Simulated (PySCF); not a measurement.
**Run report: Pd³⁺, atomic calculation**

Pd³⁺, configuration 1s2 2s2 2p6 3s2 3p6 3d10 4s2 4p6 4d7, multiplicity 4. Computed at this level: unrestricted r2SCAN, aug-cc-pwCVDZ-PP with ECP28, scalar-relativistic core potential (PySCF).

### Input file
```python
from pyscf import gto, scf, dft, mp, cc
mol = gto.M(atom="Pd 0 0 0", charge=3, spin=3, symmetry="D2h",
            basis="aug-cc-pwCVDZ-PP",
            ecp="aug-cc-pwCVDZ-PP")
mf = dft.UKS(mol, xc="R2SCAN")
mf.irrep_nelec = {'Ag': (3, 2), 'B1g': (1, 1), 'B2g': (1, 0), 'B3g': (1, 0), 'B1u': (1, 1), 'B2u': (1, 1), 'B3u': (1, 1)}
mf.kernel()
```

The script is an equivalent of what the driver set up; the driver started from orbitals of its own, so the log can be shorter than this script's would be, and it computed the properties (radii, ⟨L²⟩, response) afterwards. It held the occupations shell by shell, which the script's counts by irreducible representation don't always enforce.

### Output (extracts)
```
damping factor = 0
level_shift factor = 0
DIIS = <class 'pyscf.scf.diis.CDIIS'>
diis_start_cycle = 1
diis_space = 10
diis_damp = 0
SCF conv_tol = 1e-09
SCF conv_tol_grad = None
number electrons alpha = 9  beta = 6
XC functionals = R2SCAN
    J. W. Furness, A. D. Kaplan, J. Ning, J. P. Perdew, and J. Sun.,  J. Phys. Chem. Lett. 11, 8208-8215 (2020)
    J. W. Furness, A. D. Kaplan, J. Ning, J. P. Perdew, and J. Sun.,  J. Phys. Chem. Lett. 11, 9248-9248 (2020)
    J. W. Furness, A. D. Kaplan, J. Ning, J. P. Perdew, and J. Sun.,  J. Phys. Chem. Lett. 11, 8208-8215 (2020)
    J. W. Furness, A. D. Kaplan, J. Ning, J. P. Perdew, and J. Sun.,  J. Phys. Chem. Lett. 11, 9248-9248 (2020)
cycle= 1 E= -125.247066516932  delta_E= -0.00327  |g|= 0.0056  |ddm|= 0.154
cycle= 2 E= -125.247073393643  delta_E= -6.88e-06  |g|= 0.00268  |ddm|= 0.00798
cycle= 3 E= -125.247074829529  delta_E= -1.44e-06  |g|= 0.000647  |ddm|= 0.00283
cycle= 4 E= -125.247074921677  delta_E= -9.21e-08  |g|= 1.86e-05  |ddm|= 0.000594
cycle= 5 E= -125.247074921834  delta_E= -1.57e-10  |g|= 1.29e-06  |ddm|= 3.04e-05
converged SCF energy = -125.247074921834  <S^2> = 3.7514385  2S+1 = 4.0007192
```

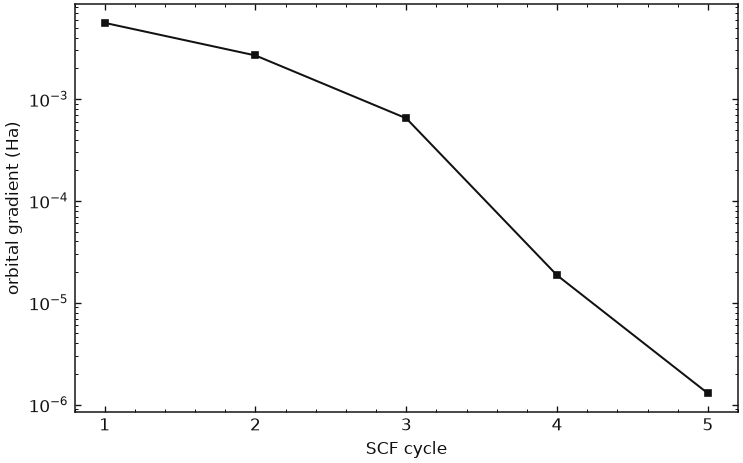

**Figure 1.** Convergence: orbital gradient against the SCF cycle. The residual falls at every step. It goes from 0.0056 to 1.3×10⁻⁶ in 5 steps.

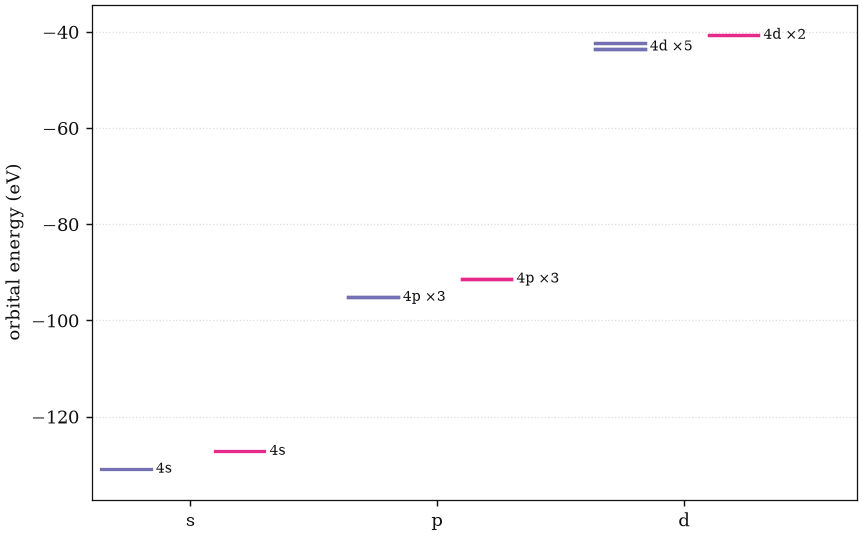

**Figure 2.** Orbital energies of the mean field, from the top down to −130.9 eV, by angular momentum, α spin at the left of each column and β at the right; ×n counts the orbitals under one label. The highest filled orbital is 4d β at −40.6 eV, the lowest empty one d β at −38.7 eV.

### Results in brief

- outcome: converged
- total energy (valence electrons, under a core potential): −125.247075 hartree
- ⟨S²⟩: 3.751
- ⟨L²⟩: 12.01
- SCF iterations: 5
- hardware: 1 CPU thread, shared host
- CPU time: 1.9 s (integrals apart)
